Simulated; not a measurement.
# 3-layer H-GeGe-H chair (AA) in a perpendicular field

Wanted: the out-of-plane response of the 3-layer H-GeGe-H chair (AA). A positive field points along +c.

Program: an electronic-structure code. Level of theory: plane-wave DFT, PBE-D3(BJ), built-in PAW. Results are calculated unless marked as measured.

### Step 1. Set-up

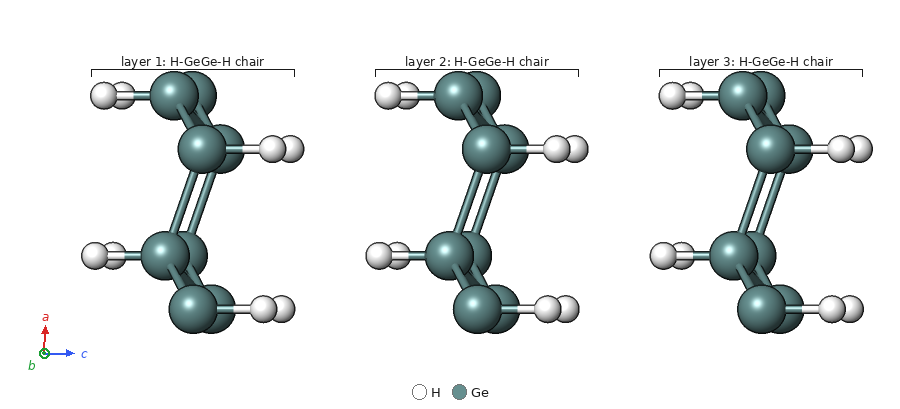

The cell as given, from the side, with the c axis across the page (hydrogen white, germanium teal). 2×2×1 cells are drawn.

The cell holds 12 atoms: 6 H and 6 Ge. Cell: a = 3.960 Å, b = 3.960 Å, c = 63.160 Å, α = 90.0°, β = 90.0°, γ = 120.0°. Regions: layer 1: H-GeGe-H chair, 4 atoms (2 H and 2 Ge); layer 2: H-GeGe-H chair, 4 atoms (2 H and 2 Ge); layer 3: H-GeGe-H chair, 4 atoms (2 H and 2 Ge). Vacuum lies along c.

### Step 2. Relaxing the slab

The starting cell is a guess, so the in-plane lattice and the atoms are relaxed first, with the slab cut off from its images along the normal.

Contents of input.yaml:

```yaml
crystal:
  lattice:
    - [3.96, 0.0, 0.0]
    - [-1.98, 3.429460599, 0.0]
    - [0.0, 0.0, 63.1600000011]
  atoms:
    - { symbol: H, position: [0.6666666667, 0.3333333333, 0.3728625712] }
    - { symbol: Ge, position: [0.6666666667, 0.3333333333, 0.3967701077] }
    - { symbol: Ge, position: [0.3333333333, 0.6666666667, 0.4094363521] }
    - { symbol: H, position: [0.3333333333, 0.6666666667, 0.4333438886] }
    - { symbol: H, position: [0.6666666667, 0.3333333333, 0.4697593413] }
    - { symbol: Ge, position: [0.6666666667, 0.3333333333, 0.4936668778] }
    - { symbol: Ge, position: [0.3333333333, 0.6666666667, 0.5063331222] }
    - { symbol: H, position: [0.3333333333, 0.6666666667, 0.5302406587] }
    - { symbol: H, position: [0.6666666667, 0.3333333333, 0.5666561114] }
    - { symbol: Ge, position: [0.6666666667, 0.3333333333, 0.5905636479] }
    - { symbol: Ge, position: [0.3333333333, 0.6666666667, 0.6032298923] }
    - { symbol: H, position: [0.3333333333, 0.6666666667, 0.6271374288] }
  periodic: [true, true, false]
kpoints:
  mp_grid: { grid: [12, 12, 1] }
hamiltonian:
  xc: pbe
  dispersion: d3bj
scf:
  occupations: { method: fermi_dirac, width: 0.05 }
  convergence: { dr2_threshold: 1.0e-09 }
relax:
  f_tol: 0.004
  max_steps: 90
  cell: {}
output:
  write_potential: true
  write_density: true
  volumetric_format: npy
```

Command:

```console
dft run input.yaml --threads 4 --pin off --max-ram 8192MiB --backend cpu --events-out ev --progress --plain --runs-dir out
```

Numbers of over 12 decimals in the logs are rounded to 6 here.

What it wrote:

```text
Warning: relax.cell: scf.convergence.dr2_threshold = 1e-9 eV is looser than the 1.76698321104e-10 eV advised for a relaxation that steers and ends on the stress (1e-10 eV for each atom of the cell: 12, times the square of relax.cell.stress_2d_tol = 0.05 N/m over 26.1 Å (the atoms' height at the walk's start and 5 Å past either face), 1.919e-2 GPa, over a crystal's default 0.05). What an SCF threshold leaves in a stress goes as its square root, and in the free energy as the threshold itself, and one threshold admits the most on a small cell: [figures from the program's tests cut] Set scf.convergence.dr2_threshold to 1.76698321104e-10 eV or tighter. [rest of the remark cut]
Engine: dft, x86_64-unknown-linux-gnu
Pseudopotentials: kind: paw
Pseudopotential: H, paw, valence charge 1, recommended cutoff 420 eV (normal), H.paw
Pseudopotential: Ge, paw, valence charge 14, recommended cutoff 420 eV (normal), Ge.paw
Functional definition: PBE
  parameter kappa = 0.804
  parameter beta = 0.066725
  exchange = pbe_x(kappa = kappa, mu = beta*pi^2/3)
  correlation = pbe_c(beta = beta)
Crystal: 12 atoms, lattice volume = 857.755 Å³
Basis set: ecut = 420 eV, 16939 PW (Γ), exchange–correlation on 54×54×864 points (8 copies of the dense FFT grid, shifted against one another)
Bands: 57, of which v1, the nominal top of the filled ones, is band 45 counted from 1 (44 counted from 0)
Symmetry: 12 space group operations
Space group: P-3m1 (ITA 164), of the structure as read, at distance tolerance 9.5e-5 Å
k-points: 19 of 144
Non-local potential: H, projectors of the file, l = 0: 2, l = 1: 1
Non-local potential: Ge, projectors of the file, l = 0: 2, l = 1: 2, l = 2: 3, l = 3: 1
PAW form: soft (Blöchl's): semilocal exchange-correlation on the pseudo side does not see the compensation charge
PAW one-centre angular grid: H, 110 points (default); XC on 64 Gauss nodes
PAW one-centre angular grid: Ge, 590 points (default); XC on 64 Gauss nodes
Initial density: superposition of atomic densities (neutral atoms: chi_scale 0, normalization atom), corrected by the library's trained network
Initial wavefunctions: pseudopotential atomic-orbital guess
Functional: x = pbe(κ = 0.804, μ = 0.219515), c = pbe(β = 0.066725)
SCF iter   1: F=—  HF=-25864.978294 eV  |F-HF|=—  |Δ(HF+E_count)|=         —  Δρ=7.25e-4  dr2=9.24e-3  ethr=1.77e-3  ⟨swp⟩=10.5  Hψ=5282  notcnv=0  defer=16
preconditioner: auto → Resta (q_TF=auto, 1.874 Å⁻¹)  ε∞=1.5  [insulator: Δε(μ)=1.360 eV  Ē_g=9.413 eV  σ=0.050 eV  W_gap=1.00  n_scr=78 (ndim 8)  ℏωp=6.9 eV  f_vac=0.738  D(μ)=0.00/eV (n_scr^D=0)  ε∞_Penn≈1.5  vacuum switching on, ρ_ref=6.4e-3 e/Å³]
SCF iter   2: F=—  HF=-25864.974026 eV  |F-HF|=—  |Δ(HF+E_count)|=   4.27e-3  Δρ=4.67e-4  dr2=3.23e-3  ethr=1.03e-5  ⟨swp⟩=3.0  Hψ=2584  notcnv=0  defer=69
SCF iter   3: F=—  HF=-25864.974448 eV  |F-HF|=—  |Δ(HF+E_count)|=   4.22e-4  Δρ=1.76e-4  dr2=7.67e-4  ethr=3.59e-6  ⟨swp⟩=2.2  Hψ=1940  notcnv=0  defer=69
SCF iter   4: F=—  HF=-25864.975335 eV  |F-HF|=—  |Δ(HF+E_count)|=   8.86e-4  Δρ=1.23e-4  dr2=1.92e-4  ethr=8.52e-7  ⟨swp⟩=2.7  Hψ=1875  notcnv=0  defer=69
SCF iter   5: F=—  HF=-25864.975508 eV  |F-HF|=—  |Δ(HF+E_count)|=   1.74e-4  Δρ=6.07e-5  dr2=2.41e-5  ethr=2.14e-7  ⟨swp⟩=3.5  Hψ=2058  notcnv=0  defer=69
SCF iter   6: F=—  HF=-25864.975370 eV  |F-HF|=—  |Δ(HF+E_count)|=   1.39e-4  Δρ=8.69e-6  dr2=8.63e-7  ethr=2.67e-8  ⟨swp⟩=2.3  Hψ=1930  notcnv=0  defer=69
SCF iter   7: F=—  HF=-25864.975453 eV  |F-HF|=—  |Δ(HF+E_count)|=   8.36e-5  Δρ=2.70e-6  dr2=7.11e-8  ethr=9.58e-10  ⟨swp⟩=2.9  Hψ=2123  notcnv=0  defer=70
SCF iter   8: F=—  HF=-25864.975454 eV  |F-HF|=—  |Δ(HF+E_count)|=   4.37e-7  Δρ=8.85e-7  dr2=6.11e-9  ethr=7.90e-11  ⟨swp⟩=2.7  Hψ=2021  notcnv=0  defer=70
SCF iter   9: F=-25864.975454 eV  HF=-25864.975454 eV  |F-HF|=6.99e-9  |Δ(HF+E_count)|=   7.97e-8  Δρ=2.46e-7  dr2=4.80e-10  ethr=1.11e-12  ⟨swp⟩=9.8  Hψ=6851  notcnv=0
SCF 1 converged in 9 iterations: F = -25864.975454 eV  dr2 = 4.80e-10
  greatest PAW one-centre occupation: 0.998 electrons in one spin orbital (limit 2), on the Ge atom at site 9 (counted from 0), in its partial waves of l = 2
relax step   1: F+E_penalty+E_count = -25864.97545380 eV  Δ(F+E_penalty+E_count) = +0.000e0 eV  max|allowed force component| = 7.480e-1 eV/Å  Δτ_max = 0.0000 Å  P = +3.160 N/m  Ω = 857.755 Å³  fix = [c, alpha, beta]  reactions: c +0.000 N/m  (9 SCF iters, accepted)
Crystal: 12 atoms, lattice volume = 887.169 Å³
Basis set: ecut = 420 eV, 17431 PW (Γ), exchange–correlation on 54×54×864 points (8 copies of the dense FFT grid, shifted against one another)
Initial density: handed on by an earlier stage of this run
Initial wavefunctions: those handed on with the density
iter 1 solved again at ethr=4.44e-4 eV; its pass at ethr=3.10e-3 eV (dr2=3.99e-1 eV) is discarded
SCF iter   1: F=—  HF=-25865.164242 eV  |F-HF|=—  |Δ(HF+E_count)|=         —  Δρ=8.52e-3  dr2=4.17e-1  ethr=4.44e-4  ⟨swp⟩=2.8  Hψ=5757  notcnv=0
preconditioner: auto → Resta (q_TF=auto, 1.863 Å⁻¹)  ε∞=1.5  [insulator: Δε(μ)=1.058 eV  Ē_g=9.290 eV  σ=0.050 eV  W_gap=1.00  n_scr=90 (ndim 8)  ℏωp=6.8 eV  f_vac=0.745  D(μ)=0.00/eV (n_scr^D=0)  ε∞_Penn≈1.5  vacuum switching on, ρ_ref=6.3e-3 e/Å³]
SCF iter   2: F=—  HF=-25865.121561 eV  |F-HF|=—  |Δ(HF+E_count)|=   4.27e-2  Δρ=3.53e-3  dr2=1.05e-1  ethr=4.44e-4  ⟨swp⟩=4.8  Hψ=2212  notcnv=0  defer=20
SCF iter   3: F=—  HF=-25865.113325 eV  |F-HF|=—  |Δ(HF+E_count)|=   8.24e-3  Δρ=2.21e-3  dr2=5.10e-2  ethr=1.16e-4  ⟨swp⟩=4.3  Hψ=1853  notcnv=0  defer=69
SCF iter   4: F=—  HF=-25865.106844 eV  |F-HF|=—  |Δ(HF+E_count)|=   6.48e-3  Δρ=2.00e-4  dr2=4.40e-4  ethr=5.67e-5  ⟨swp⟩=3.2  Hψ=1629  notcnv=0  defer=66
SCF iter   5: F=—  HF=-25865.106840 eV  |F-HF|=—  |Δ(HF+E_count)|=   4.00e-6  Δρ=7.59e-5  dr2=6.26e-5  ethr=4.89e-7  ⟨swp⟩=3.1  Hψ=2030  notcnv=0  defer=66
SCF iter   6: F=—  HF=-25865.106665 eV  |F-HF|=—  |Δ(HF+E_count)|=   1.75e-4  Δρ=2.70e-5  dr2=6.01e-6  ethr=6.96e-8  ⟨swp⟩=2.6  Hψ=1919  notcnv=0  defer=66
SCF iter   7: F=—  HF=-25865.106767 eV  |F-HF|=—  |Δ(HF+E_count)|=   1.03e-4  Δρ=5.50e-6  dr2=2.08e-7  ethr=6.67e-9  ⟨swp⟩=2.7  Hψ=1462  notcnv=0  defer=67
SCF iter   8: F=—  HF=-25865.106768 eV  |F-HF|=—  |Δ(HF+E_count)|=   2.18e-7  Δρ=1.20e-6  dr2=9.88e-9  ethr=2.32e-10  ⟨swp⟩=2.9  Hψ=2056  notcnv=0  defer=67
SCF iter   9: F=—  HF=-25865.106768 eV  |F-HF|=—  |Δ(HF+E_count)|=   4.54e-8  Δρ=4.30e-7  dr2=2.76e-9  ethr=1.11e-12  ⟨swp⟩=10.5  Hψ=7048  notcnv=0
[...]
relax step  10: F+E_penalty+E_count = -25865.24335295 eV  Δ(F+E_penalty+E_count) = -2.541e-5 eV  max|allowed force component| = 6.857e-4 eV/Å  Δτ_max = 0.0035 Å  P = -0.005 N/m  Ω = 895.936 Å³  energy of the carried Pulay correction = -4.496e-3 eV  fix = [c, alpha, beta]  reactions: c -0.000 N/m  (7 SCF iters, accepted)
Basis set: ecut = 420 eV, 17539 PW (Γ), exchange–correlation on 60×60×864 points (8 copies of the dense FFT grid, shifted against one another)
Initial wavefunctions: pseudopotential atomic-orbital guess (no wavefunctions were taken with the density)
iter 1 solved again at ethr=5.80e-7 eV; its pass at ethr=3.10e-3 eV (dr2=5.22e-4 eV) is discarded
SCF iter   1: F=—  HF=-25865.162072 eV  |F-HF|=—  |Δ(HF+E_count)|=         —  Δρ=5.45e-4  dr2=9.52e-5  ethr=5.80e-7  ⟨swp⟩=5.0  Hψ=8804  notcnv=0  defer=1
preconditioner: auto → Resta (q_TF=auto, 1.860 Å⁻¹)  ε∞=1.3  [insulator: Δε(μ)=0.910 eV  Ē_g=21.915 eV  σ=0.050 eV  W_gap=1.00  n_scr=90 (ndim 8)  ℏωp=11.8 eV  f_vac=0.764  D(μ)=0.00/eV (n_scr^D=0)  ε∞_Penn≈1.3  vacuum switching on, ρ_ref=3.5e-2 e/Å³]
SCF iter   2: F=—  HF=-25865.218113 eV  |F-HF|=—  |Δ(HF+E_count)|=   5.60e-2  Δρ=2.73e-4  dr2=5.45e-5  ethr=1.06e-7  ⟨swp⟩=3.3  Hψ=1965  notcnv=0  defer=5
SCF iter   3: F=—  HF=-25865.236669 eV  |F-HF|=—  |Δ(HF+E_count)|=   1.86e-2  Δρ=1.52e-4  dr2=2.55e-5  ethr=6.05e-8  ⟨swp⟩=2.8  Hψ=1572  notcnv=0  defer=9
SCF iter   4: F=—  HF=-25865.245114 eV  |F-HF|=—  |Δ(HF+E_count)|=   8.45e-3  Δρ=6.88e-5  dr2=2.61e-6  ethr=2.83e-8  ⟨swp⟩=3.1  Hψ=1559  notcnv=0  defer=11
SCF iter   5: F=—  HF=-25865.248032 eV  |F-HF|=—  |Δ(HF+E_count)|=   2.92e-3  Δρ=1.56e-5  dr2=2.57e-7  ethr=2.90e-9  ⟨swp⟩=3.2  Hψ=1691  notcnv=0  defer=23
SCF iter   6: F=—  HF=-25865.248289 eV  |F-HF|=—  |Δ(HF+E_count)|=   2.57e-4  Δρ=2.16e-6  dr2=1.21e-8  ethr=2.86e-10  ⟨swp⟩=3.3  Hψ=1803  notcnv=0  defer=26
SCF iter   7: F=—  HF=-25865.248300 eV  |F-HF|=—  |Δ(HF+E_count)|=   1.16e-5  Δρ=3.40e-7  dr2=1.19e-9  ethr=1.34e-11  ⟨swp⟩=3.4  Hψ=1886  notcnv=0  defer=27
iter 8 met the thresholds in force, and the SCF goes on: an eigenvalue changes by 1.46 meV, over its tolerance of 1.03 meV (output.eigenvalues, Limitations)
SCF iter   8: F=-25865.248301 eV  HF=-25865.248301 eV  |F-HF|=2.41e-9  |Δ(HF+E_count)|=   4.70e-7  Δρ=7.75e-8  dr2=7.03e-11  ethr=1.11e-12  ⟨swp⟩=21.3  Hψ=7920  notcnv=0
SCF iter   9: F=-25865.248301 eV  HF=-25865.248301 eV  |F-HF|=9.35e-10  |Δ(HF+E_count)|=   1.67e-9  Δρ=2.23e-8  dr2=9.50e-12  ethr=1.00e-12  ⟨swp⟩=6.2  Hψ=5218  notcnv=0
SCF 11 converged in 9 iterations: F = -25865.248301 eV  dr2 = 9.50e-12
relax step  11: F+E_penalty+E_count = -25865.24830082 eV  Δ(F+E_penalty+E_count) = -4.948e-3 eV  max|allowed force component| = 1.260e-3 eV/Å  Δτ_max = 0.0000 Å  P = +0.027 N/m  Ω = 895.936 Å³  fix = [c, alpha, beta]  reactions: c +0.000 N/m  stress off target by 2.67e-2 N/m on what of the cell is left free  SCF on the basis re-selected at this cell (its energy is not comparable with the rows above)  (9 SCF iters)
basis re-selected at this cell: Δ(F+E_penalty+E_count) = -4.948e-3 eV, ΔP = +0.032 N/m vs the last step (what re-selecting the basis moved, of the pressure what is left beyond the Pulay correction that the steps carried, after the strain that the cell walked since its last selection, with what the two solves' SCF thresholds leave and, on support functions, any second-order correction that the steps lacked; it is no measure of the basis error at this ecutwfc). The dense FFT grid was sized anew with the basis: this SCF ran on 30×30×432 points, the steps before it on 27×27×432, so part of this shift can come from that change (see relax.cell in the input reference). [rest of the remark cut]
WARN: The output density's exchange-correlation potential varies sharply where the density is thin. Do not read a vacuum level from v_tot or v_xc, or from such a field of the output density. On a cell that repeats whose density bears no net charge and no dipole along the vacuum's axis use v_es (v_loc + v_h of the components); under efield.dipole_correction with no amplitude use v_es + v_field, which holds any externa [...]
SCF converged after 9 iterations
an eigenvalue changed by more than its tolerance at an iteration that met the thresholds in force, so the SCF went on 1 time: the last check found none over its tolerance
Free energy (F): -25865.248301 eV
Harris-Foulkes:  -25865.248301 eV  (|F-HF|=9.35e-10)
Internal energy: -25865.248298 eV  (E = F + TS)
E sigma→0 (E₀):  -25865.248299 eV
Entropy (-TS):   -0.000003 eV (-0.000 meV/atom)
Fermi energy:    -4.404328 eV
--- Per-component energies (eV) ---
  E_band       = -2020.797700
  E_kinetic    = 746.182507
  E_local      = -593936.316777  (includes V_loc(G=0)·N_el)
  E_nonlocal   = 2525.107258
  E_hartree    = 295493.963966
  E_xc         = -504.388642
  E_vxc        = -453.289697  (∫ρ·V_xc dr)
  E_paw        = -12127.206990  (= ΣΔE_a)
  E_vpaw       = -1890.402402  (= ΣTr[D̂ρ^β])
  E_aug_tail   = -0.005754  (compensation charges beyond the density's cutoff)
  E_ewald      = 281938.817866
  E_disp       = -1.401732  (pairwise vdW)
  E_smearing   = -0.000003  (= −TS)
  E_closure    = -0.000000  (closes the sum)
  Σ components = -25865.248301   (vs F -25865.248301, Δ=0.00e0)
--- Forces (eV/Å), atoms counted from 1 ---
  atom   1  H      0.00000000     0.00000000     0.00113232
  atom   2  Ge    -0.00000000    -0.00000000    -0.00117030
  atom   3  Ge     0.00000000     0.00000000     0.00121882
  atom   4  H     -0.00000000    -0.00000000    -0.00103370
  atom   5  H      0.00000000     0.00000000     0.00126042
  atom   6  Ge    -0.00000000    -0.00000000    -0.00029079
  atom   7  Ge     0.00000000     0.00000000     0.00029079
  atom   8  H      0.00000000    -0.00000000    -0.00126042
  atom   9  H      0.00000000     0.00000000     0.00103370
  atom  10  Ge    -0.00000000    -0.00000000    -0.00121882
  atom  11  Ge     0.00000000     0.00000000     0.00117030
  atom  12  H      0.00000000    -0.00000000    -0.00113232
  max |Σ_I F_I| component: 3.69e-17 eV/Å
--- 2D stress c σ (N/m, compression-positive) ---
        0.026688      -0.000000       0.000000
       -0.000000       0.026688       0.000000
        0.000000       0.000000       0.000000
  P = ½ c Tr σ = 0.0267 N/m
--- Band table (eV; the first three rows and the last of 19) ---
  k-point 0: bands = [... 41 lower, -4.9251, -4.9251, -4.8954, -4.8954, -3.9818, -3.7274, -3.6266, -0.9595, ... 8 higher]
  k-point 1: bands = [... 41 lower, -5.6776, -5.1341, -5.0823, -5.0513, -3.1015, -2.9820, -2.9458, -1.0700, ... 8 higher]
  k-point 2: bands = [... 41 lower, -6.5168, -5.4975, -5.4431, -5.4097, -2.5714, -2.4815, -2.3652, -1.0408, ... 8 higher]
  k-point 18: bands = [... 41 lower, -8.0126, -8.0126, -7.6191, -7.6191, -1.3133, -1.1434, -1.1434, -0.6764, ... 8 higher]
  the weakly bound empty levels are not read free of the cell's end (no_gap_told)
--- Relaxed structure (10 steps of the walk, 10 accepted, 1 SCFs on fresh bases) ---
  F+E_penalty+E_count = -25865.24830082 eV   max|allowed force component| = 1.260e-3 eV/Å   (the final SCF, on the basis selected at the relaxed cell)
  cell:  # Å, volume = 895.9359 Å³
    - [4.047176, 0, 0]
    - [-2.023588, 3.504957, 0]
    - [0, 0, 63.1600000011]
  atoms:
    - { symbol: H, position: [0.666667, 0.333333, 0.393036] }
    - { symbol: Ge, position: [0.666667, 0.333333, 0.417588] }
    - { symbol: Ge, position: [0.333333, 0.666667, 0.429229] }
    - { symbol: H, position: [0.333333, 0.666667, 0.453721] }
    - { symbol: H, position: [0.666667, 0.333333, 0.469723] }
    - { symbol: Ge, position: [0.666667, 0.333333, 0.494219] }
    - { symbol: Ge, position: [0.333333, 0.666667, 0.505781] }
    - { symbol: H, position: [0.333333, 0.666667, 0.530277] }
    - { symbol: H, position: [0.666667, 0.333333, 0.546279] }
    - { symbol: Ge, position: [0.666667, 0.333333, 0.570771] }
    - { symbol: Ge, position: [0.333333, 0.666667, 0.582412] }
    - { symbol: H, position: [0.333333, 0.666667, 0.606964] }
```

The job ended after 5.5 min (4 threads of Intel Xeon at 2.50GHz (Skylake/Cascade Lake), shared host; peak memory 2.1 GiB).

The steps of the relaxation:

| step | energy less that of the first step (eV) | largest force component (eV/Å) | volume (Å³) |
| --- | --- | --- | --- |
| 1 | 0.0000 | 0.7480 | 857.75 |
| 2 | -0.1313 | 0.2198 | 887.17 |
| 3 | -0.1638 | 0.0793 | 896.96 |
| 4 | -0.1901 | 0.0993 | 897.88 |
| 5 | -0.2190 | 0.0453 | 893.50 |
| 6 | -0.2426 | 0.0186 | 892.20 |
| 7 | -0.2602 | 0.0186 | 893.25 |
| 8 | -0.2679 | 0.0065 | 895.00 |
| 9 | -0.2679 | 0.0062 | 896.10 |
| 10 | -0.2679 | 0.0007 | 895.94 |
| 11* | -0.2728 | 0.0013 | 895.94 |

Relaxation steps marked * repeat the geometry before them on a plane-wave basis chosen anew for their cell, so energy and pressure can jump there.

Forces are held to the 12 operations that the run works with; a distortion that breaks them can't arise in this run.

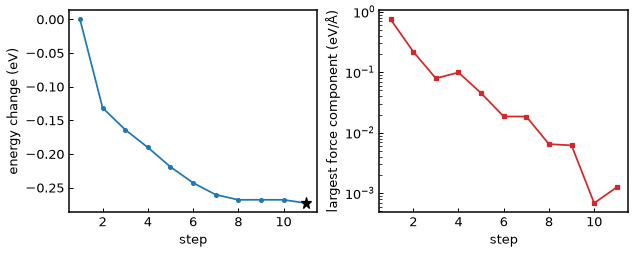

Energy and largest force along the relaxation. Stars mark steps on a basis chosen anew.

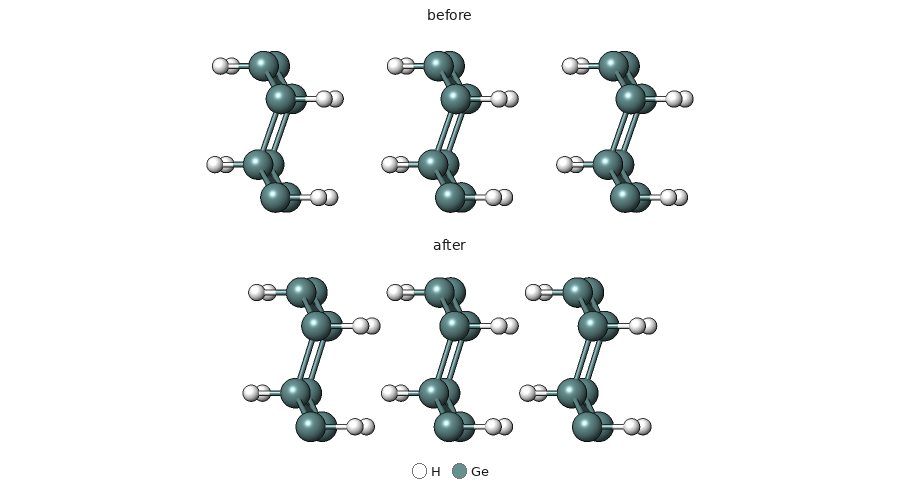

Before and after, at one scale.

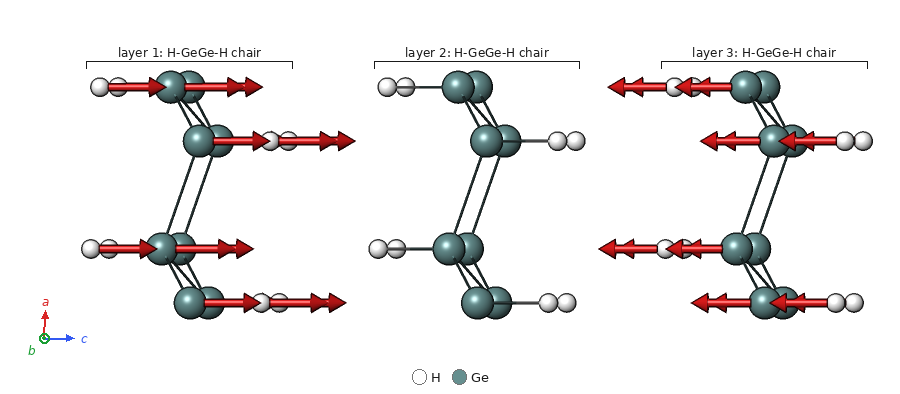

Displacements in the relaxation, scaled, measured against the changing cell; the longest in the cell stands for 1.31 Å. 2×2×1 cells are drawn.

| cell as run | before | after | change |
| --- | --- | --- | --- |
| a (Å) | 3.960 | 4.047 | +2.2 % |
| b (Å) | 3.960 | 4.047 | +2.2 % |

The atoms that moved most (Å, along periodic axes as changes of fractional coordinates times the final cell, across vacuum about the mean position):

| atom | dx | dy | dz | length |
| --- | --- | --- | --- | --- |
| Ge11 | 0.000 | 0.000 | -1.315 | 1.315 |
| Ge2 | 0.000 | 0.000 | 1.315 | 1.315 |
| H9 | 0.000 | 0.000 | -1.287 | 1.287 |
| H4 | 0.000 | 0.000 | 1.287 | 1.287 |
| H1 | 0.000 | 0.000 | 1.274 | 1.274 |
| H12 | 0.000 | 0.000 | -1.274 | 1.274 |
| Ge10 | 0.000 | 0.000 | -1.250 | 1.250 |
| Ge3 | 0.000 | 0.000 | 1.250 | 1.250 |

Final coordinates:

```cif
data_structure
_symmetry_space_group_name_H-M 'P 1'
_symmetry_Int_Tables_number 1
_cell_length_a 4.0472
_cell_length_b 4.0472
_cell_length_c 63.1600
_cell_angle_alpha 90.000
_cell_angle_beta 90.000
_cell_angle_gamma 120.000
_cell_volume 895.94
loop_
_atom_site_label
_atom_site_type_symbol
_atom_site_fract_x
_atom_site_fract_y
_atom_site_fract_z
_atom_site_occupancy
H1 H 0.66667 0.33333 0.39304 1
Ge2 Ge 0.66667 0.33333 0.41759 1
Ge3 Ge 0.33333 0.66667 0.42923 1
H4 H 0.33333 0.66667 0.45372 1
H5 H 0.66667 0.33333 0.46972 1
Ge6 Ge 0.66667 0.33333 0.49422 1
Ge7 Ge 0.33333 0.66667 0.50578 1
H8 H 0.33333 0.66667 0.53028 1
H9 H 0.66667 0.33333 0.54628 1
Ge10 Ge 0.66667 0.33333 0.57077 1
Ge11 Ge 0.33333 0.66667 0.58241 1
H12 H 0.33333 0.66667 0.60696 1
```

The lattice constant a goes from 3.960 to 4.047 Å.

(Part 1 of 2 ends here.)

[Logs are printed without paths, hosts, clocks, repeated set-up lines and the standing remarks that a program may print on its own settings, such as how far it seeks lower states.]

[Hosts, paths, dates, database ids (printed as entryN), source tags and the programs' standing remarks are cut or masked in the printed files.]

[Maps of the electrostatic potential energy from the program leave out the sawtooth potential of an applied field or a dipole correction, so their vacuum need not be flat; planar profiles and work functions include it.]
